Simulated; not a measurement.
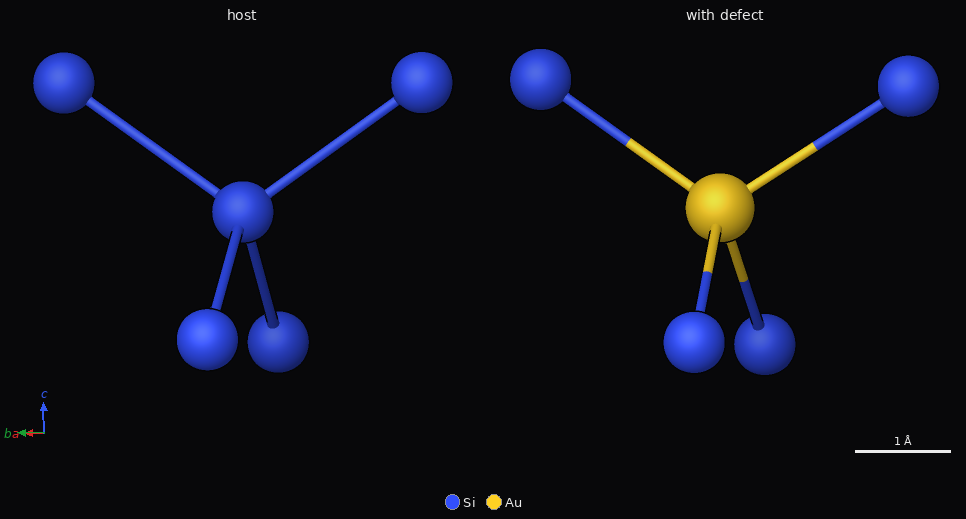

Left: perfect Si. Right: the same region with one point defect, after relaxing the atoms in a supercell of 64 sites. A ball-and-stick model of the atoms within 3.8 Å of one point, seen from a free direction.

Computed with an electronic-structure code, DFT, PBEsol, PAW, plane waves. Set-up: plane-wave cutoff 420 eV; k-point mesh 1 × 1 × 1; mesh shifted by (0.25, 0.25, 0.25); collinear spin. Fermi-Dirac smearing of 0.01 eV. A uniform background neutralises the charged cell. The axes drawn are those of the host's conventional cell.

**Which defect is it?**

A silicon atom is replaced by gold.

The charge state of the cell is −1.

**What does the relaxation do around it?**

In the host the Si atom has 4 Si at 2.35 Å; the Au atom ends with 4 Si at 2.35 to 2.39 Å. Of the host's atoms, a silicon atom moves furthest from its site, by 0.08 Å. The Au atom itself moves 0.07 Å from where it was put. The cell's net moment is 2.00 μB.

Limits of the set-up: the cell is charged, on a uniform background, and energies carry no finite-size correction.

Timing: a run of the PBEsol relaxation behind this (64 atoms in its input) needed 6.2 s on one NVIDIA GB300 GPU, with 8 threads of Arm Neoverse V2. The machine was shared, so the time is rough. The program was a development build.
